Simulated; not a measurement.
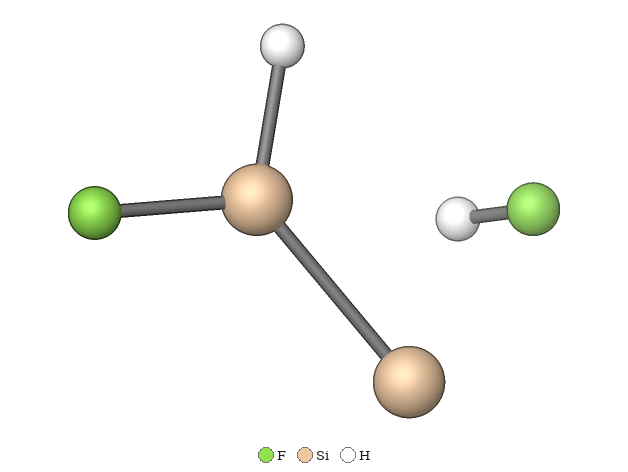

The computed structure is the end point of a PBE0-D4/def2-TZVP optimisation. No frequency run is at hand to confirm it as a minimum. Level of theory: RKS PBE0-D4/def2-TZVPP.

**Estimate the LUMO energy (Kohn–Sham orbital).**

−2.89 eV.

**Estimate the HOMO energy (Kohn–Sham orbital).**

−5.82 eV.

A run of the PBE0-D4/def2-TZVPP calculation behind this (6 atoms in its input) needed 6 s of wall time on 2 threads of Intel Xeon at 2.5 GHz. The host was shared, and the program was a development build.
